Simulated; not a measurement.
# Ni/hBN/Co, plane by plane

A film of hBN between Ni and Co, with empty space beyond the electrodes. The picture shows the structure after relaxing the atoms with PBE with D3(BJ) dispersion.

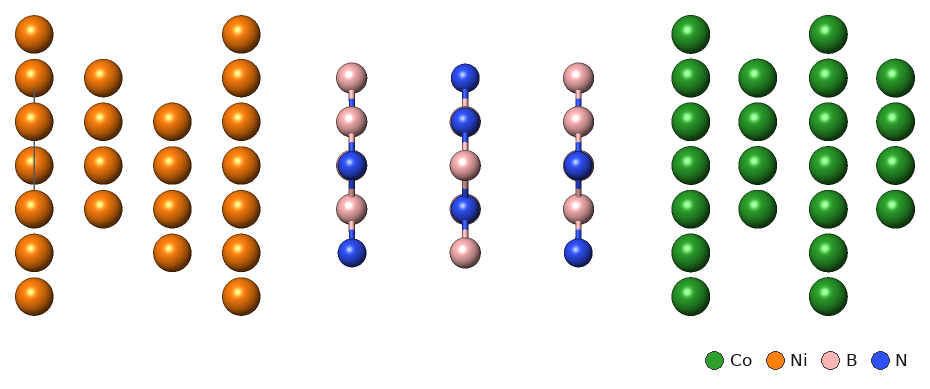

Left to right the picture shows four planes of Ni, three planes that hold B and N, and four planes of Co. From its first to its last plane the hBN film measures 6.51 Å. Next to it the electrodes' nearest planes stand 3.18 Å away on the left and 3.23 Å on the right. To share one net in the plane, the materials are stretched (+) or compressed (−) along the interface: Ni by +0.8 % and Co by +0.8 %.

| plane | atoms | distance to the next (Å) |
| --- | --- | --- |
| 1 | 1 Ni | 1.98 |
| 2 | 1 Ni | 1.98 |
| 3 | 1 Ni | 1.98 |
| 4 | 1 Ni | 3.18 |
| 5 | 1 B and 1 N | 3.26 |
| 6 | 1 N and 1 B | 3.25 |
| 7 | 1 B and 1 N | 3.23 |
| 8 | 1 Co | 1.92 |
| 9 | 1 Co | 2.03 |
| 10 | 1 Co | 1.93 |
| 11 | 1 Co |  |

Run time: 3.3 min on 4 threads of Arm Neoverse V1, shared host (relaxation of atoms, PBE+D3(BJ), spin-polarised, Co4Ni4B3N3, 14 atoms, k-mesh 12×12×1, cutoff 420 eV).
